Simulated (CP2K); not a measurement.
**BLYP-D3(BJ)/DZVP-MOLOPT-SR-GTH (core potential) run of CH2BCl2F (SMILES FB(Cl)CCl)**

What is the energy change on altering one bond length of CH2BCl2F at BLYP-D3(BJ)/DZVP-MOLOPT-SR-GTH (core potential)? 

The calculation is run with CP2K 2026.2.

## 1. The structure to begin with

CH2BCl2F has 7 atoms, charge 0, and is taken as a singlet. As SMILES, `FB(Cl)CCl`. The shape is that of a PBE0-D4/def2-TZVP optimisation. This is one conformer, not always the lowest.

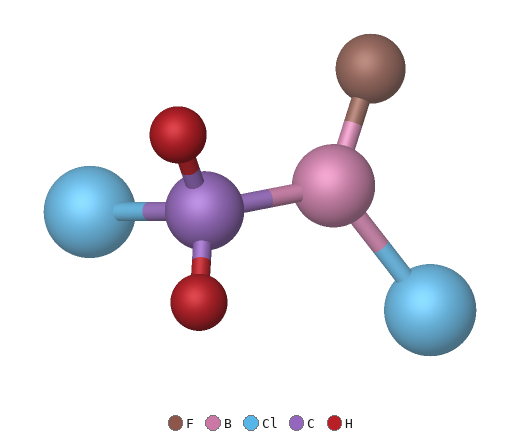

The structure, seen from a chosen angle (fluorine brown, boron pink, chlorine blue, carbon purple, hydrogen red).

## 2. The energy at BLYP-D3(BJ)/DZVP-MOLOPT-SR-GTH (core potential)

Input file job.inp:

```
&GLOBAL
    PROJECT job
    RUN_TYPE ENERGY
    PRINT_LEVEL MEDIUM
&END

&FORCE_EVAL
    METHOD QUICKSTEP
    &DFT
        BASIS_SET_FILE_NAME BASIS_MOLOPT
        POTENTIAL_FILE_NAME GTH_POTENTIALS
        # Quickstep
        &QS
            METHOD GPW
            EPS_DEFAULT 1.0E-10
        &END
        &MGRID
            CUTOFF 400
            REL_CUTOFF 50
            NGRIDS 4
        &END
        &POISSON
            PERIODIC NONE
            POISSON_SOLVER MULTIPOLE
        &END
        &SCF
            SCF_GUESS ATOMIC
            EPS_SCF 1.0E-06
            MAX_SCF 30
            &OT
                MINIMIZER DIIS
                PRECONDITIONER FULL_ALL
            &END
            &OUTER_SCF
                EPS_SCF 1.0E-06
                MAX_SCF 8
            &END
        &END
        # functional
        &XC
            &XC_FUNCTIONAL BLYP
            &END
            &VDW_POTENTIAL
                POTENTIAL_TYPE PAIR_POTENTIAL
                &PAIR_POTENTIAL
                    TYPE DFTD3(BJ)
                    PARAMETER_FILE_NAME dftd3.dat
                    REFERENCE_FUNCTIONAL BLYP
                    R_CUTOFF 15
                &END
            &END
        &END
        # extra output
        &PRINT
            &MOMENTS
                PERIODIC F
                REFERENCE COM
                MAX_MOMENT 1
            &END
            &MO_CUBES
                NLUMO 5
                NHOMO -1
                WRITE_CUBE F
            &END
            &HIRSHFELD OFF
            &END
        &END
    &END
    # structure
    &SUBSYS
        &CELL
            ABC 9.9 10.6 9.5
            PERIODIC NONE
        &END
        &COORD
            F      6.381200     4.981500     6.006050
            B      5.286700     5.002800     5.277450
            Cl     4.683300     3.486000     4.653850
            C      4.575100     6.365800     4.966150
            Cl     5.416500     6.953500     3.493950
            H      4.722200     7.114000     5.744250
            H      3.518800     6.276300     4.724050
        &END
        &KIND F
            BASIS_SET DZVP-MOLOPT-SR-GTH-q7
            POTENTIAL GTH-BLYP-q7
        &END
        &KIND B
            BASIS_SET DZVP-MOLOPT-SR-GTH-q3
            POTENTIAL GTH-BLYP-q3
        &END
        &KIND Cl
            BASIS_SET DZVP-MOLOPT-SR-GTH-q7
            POTENTIAL GTH-BLYP-q7
        &END
        &KIND C
            BASIS_SET DZVP-MOLOPT-SR-GTH-q4
            POTENTIAL GTH-BLYP-q4
        &END
        &KIND H
            BASIS_SET DZVP-MOLOPT-SR-GTH-q1
            POTENTIAL GTH-BLYP-q1
        &END
    &END
&END
```

Command:

```bash
$ OMP_NUM_THREADS=1 cp2k.psmp job.inp > job.out
```

The log of the run:

```text
CP2K| version string:                                       CP2K version 2026.2
[...]
 GLOBAL| Method name                                                        CP2K
[...]
 GLOBAL| Run type                                                         ENERGY
[...]
 DFT| Spin restricted Kohn-Sham (RKS) calculation                            RKS
 DFT| Multiplicity                                                             1
[...]
 DFT| Charge                                                                   0
[...]
 FUNCTIONAL| BECKE88:
 FUNCTIONAL| LYP:
[...]
 QS| Method:                                                                 GPW
[...]
 QS| Density cutoff [a.u.]:                                                200.0
[...]
 QS| Relative density cutoff [a.u.]:                                        25.0
[...]
                             - Atoms:                                          7
[...]
                             - Spherical basis functions:                     75
[...]
 Number of electrons:                                                         30
[...]
     1 OT DIIS     0.15E+00    0.7     0.17331191       -62.0204389722 -6.20E+01
[...]
    19 OT DIIS     0.15E+00    0.8     0.00000075       -63.8749139333 -1.33E-10
  *** SCF run converged in    19 steps ***
[...]
  Overlap energy of the core charge distribution:               0.00000237744075
  Self energy of the core charge distribution:               -154.22640462866272
  Core Hamiltonian energy:                                     40.97761445083086
  Hartree energy:                                              63.30940832691901
  Exchange-correlation energy:                                -13.92235031192095
  Dispersion energy:                                           -0.01318414794038
  Total energy:                                               -63.87491393333343
[...]
                     Mulliken Population Analysis
 #  Atom  Element  Kind  Atomic population                           Net charge
       1     F        1          7.160892                             -0.160892
       2     B        2          2.672359                              0.327641
       3     Cl       3          7.082930                             -0.082930
       4     C        4          4.208774                             -0.208774
       5     Cl       3          7.040331                             -0.040331
       6     H        5          0.916682                              0.083318
       7     H        5          0.918033                              0.081967
 # Total charge                             30.000000                  0.000000
[...]
  Dipole moment [Debye]
    X= -0.1297031E+01 Y=  0.4560192E+00 Z=  0.8173734E+00  Total=      1.5994819
[...]
 HOMO - LUMO gap [eV] :    4.946971
 ENERGY| Total FORCE_EVAL ( QS ) energy [hartree]            -63.874913933333431
[...]
```

It took 17 s on 1 thread of Arm Neoverse V2, shared host; peak memory 0.79 GiB.

## 3. The distorted shape

Input file run.inp:

```
&GLOBAL
  PROJECT run
  RUN_TYPE ENERGY
  PRINT_LEVEL MEDIUM
&END GLOBAL

&FORCE_EVAL
  METHOD QS
  &DFT
    BASIS_SET_FILE_NAME BASIS_MOLOPT
    POTENTIAL_FILE_NAME GTH_POTENTIALS
    ! Quickstep
    &QS
      METHOD GPW
      EPS_DEFAULT 1.0E-10
    &END QS
    ! plane-wave cutoff in Ry
    &MGRID
      CUTOFF 400
      REL_CUTOFF 50
      NGRIDS 4
    &END MGRID
    ! no periodic images
    &POISSON
      PERIODIC NONE
      POISSON_SOLVER MULTIPOLE
    &END POISSON
    &SCF
      SCF_GUESS ATOMIC
      EPS_SCF 1.0E-06
      MAX_SCF 80
      ADDED_MOS 10
      &DIAGONALIZATION
        ALGORITHM STANDARD
      &END DIAGONALIZATION
      &MIXING
        METHOD PULAY_MIXING
        ALPHA 0.2
        NBUFFER 4
      &END MIXING
    &END SCF
    &XC
      &XC_FUNCTIONAL BLYP
      &END XC_FUNCTIONAL
      &VDW_POTENTIAL
        POTENTIAL_TYPE PAIR_POTENTIAL
        &PAIR_POTENTIAL
          TYPE DFTD3(BJ)
          PARAMETER_FILE_NAME dftd3.dat
          REFERENCE_FUNCTIONAL BLYP
          R_CUTOFF 15
        &END PAIR_POTENTIAL
      &END VDW_POTENTIAL
    &END XC
    ! extra output
    &PRINT
      &MOMENTS
        PERIODIC F
        REFERENCE COM
        MAX_MOMENT 1
      &END MOMENTS
      &MO ON
        ENERGIES T
        OCCUPATION_NUMBERS T
        NDIGITS 6
        &EACH
          QS_SCF 0
        &END EACH
        ADD_LAST NUMERIC
      &END MO
      &HIRSHFELD OFF
      &END HIRSHFELD
    &END PRINT
  &END DFT
  ! structure
  &SUBSYS
    &CELL
      ABC 10.2 10.6 9.5
      PERIODIC NONE
    &END CELL
    &COORD
      F      1.766298    -0.741349     1.091332
      B      0.671798    -0.720049     0.362732
      Cl     0.068398    -2.236849    -0.260868
      C     -0.039802     0.642951     0.051432
      Cl     0.801598     1.230651    -1.420768
      H      0.107298     1.391151     0.829532
      H     -1.413000     0.526600    -0.263300
    &END COORD
    &TOPOLOGY
      &CENTER_COORDINATES
      &END CENTER_COORDINATES
    &END TOPOLOGY
    &KIND F
      BASIS_SET DZVP-MOLOPT-SR-GTH-q7
      POTENTIAL GTH-BLYP-q7
    &END KIND
    &KIND B
      BASIS_SET DZVP-MOLOPT-SR-GTH-q3
      POTENTIAL GTH-BLYP-q3
    &END KIND
    &KIND Cl
      BASIS_SET DZVP-MOLOPT-SR-GTH-q7
      POTENTIAL GTH-BLYP-q7
    &END KIND
    &KIND C
      BASIS_SET DZVP-MOLOPT-SR-GTH-q4
      POTENTIAL GTH-BLYP-q4
    &END KIND
    &KIND H
      BASIS_SET DZVP-MOLOPT-SR-GTH-q1
      POTENTIAL GTH-BLYP-q1
    &END KIND
  &END SUBSYS
&END FORCE_EVAL
```

Command:

```bash
$ OMP_NUM_THREADS=1 cp2k.psmp run.inp > run.out
```

The log of the run:

```text
CP2K| version string:                                       CP2K version 2026.2
[...]
 GLOBAL| Method name                                                        CP2K
[...]
 GLOBAL| Run type                                                         ENERGY
[...]
 DFT| Spin restricted Kohn-Sham (RKS) calculation                            RKS
 DFT| Multiplicity                                                             1
[...]
 DFT| Charge                                                                   0
[...]
 FUNCTIONAL| BECKE88:
 FUNCTIONAL| LYP:
[...]
 QS| Method:                                                                 GPW
[...]
 QS| Density cutoff [a.u.]:                                                200.0
[...]
 QS| Relative density cutoff [a.u.]:                                        25.0
[...]
                             - Atoms:                                          7
[...]
                             - Spherical basis functions:                     75
[...]
 Number of electrons:                                                         30
[...]
     1 NoMix/Diag. 0.20E+00    0.8     1.42906337       -63.4890318600 -6.35E+01
[...]
    43 Pulay/Diag. 0.20E+00    0.8     0.00000100       -63.8365612960  2.25E-06
  *** SCF run converged in    43 steps ***
[...]
  Overlap energy of the core charge distribution:               0.00000204986223
  Self energy of the core charge distribution:               -154.22640462866272
  Core Hamiltonian energy:                                     40.74771105630666
  Hartree energy:                                              63.49358013257804
  Exchange-correlation energy:                                -13.83777502092398
  Dispersion energy:                                           -0.01367488519682
  Total energy:                                               -63.83656129603661
[...]
                     Mulliken Population Analysis
 #  Atom  Element  Kind  Atomic population                           Net charge
       1     F        1          7.156676                             -0.156676
       2     B        2          2.718792                              0.281208
       3     Cl       3          7.082275                             -0.082275
       4     C        4          4.256316                             -0.256316
       5     Cl       3          7.034180                             -0.034180
       6     H        5          0.920917                              0.079083
       7     H        5          0.830845                              0.169155
 # Total charge                             30.000000                 -0.000000
[...]
  Dipole moment [Debye]
    X= -0.1284399E+01 Y=  0.4951804E+00 Z=  0.7427149E+00  Total=      1.5641323
 ENERGY| Total FORCE_EVAL ( QS ) energy [hartree]            -63.836561296036614
[...]
```

It took 38 s on 1 thread of Arm Neoverse V2, shared host; peak memory 1.1 GiB.

## 4. Outcome

At BLYP-D3(BJ)/DZVP-MOLOPT-SR-GTH (core potential):

```
                                                         quantity          value
                                        first shape: total energy   -63.87491 Eh
                                       first shape: dipole moment         1.60 D
                                         first shape: HOMO energy       -6.94 eV
                                         first shape: LUMO energy       -1.99 eV
                                       first shape: HOMO–LUMO gap        4.95 eV
                                   first shape: dispersion energy  -34.61 kJ/mol
                                    distorted shape: total energy   -63.83656 Eh
                                   distorted shape: dipole moment         1.56 D
                                     distorted shape: HOMO energy       -6.91 eV
                                     distorted shape: LUMO energy       -1.98 eV
                                   distorted shape: HOMO–LUMO gap        4.93 eV
                               distorted shape: dispersion energy  -35.90 kJ/mol
energy change with the C4–H7 bond stretched from 1.087 to 1.414 Å       1.044 eV
```

What this shows: With the C4–H7 bond stretched from 1.087 to 1.414 Å the energy rises by 1.04 eV (101 kJ/mol). The first shape isn't relaxed at this level, so the change isn't measured from a minimum.
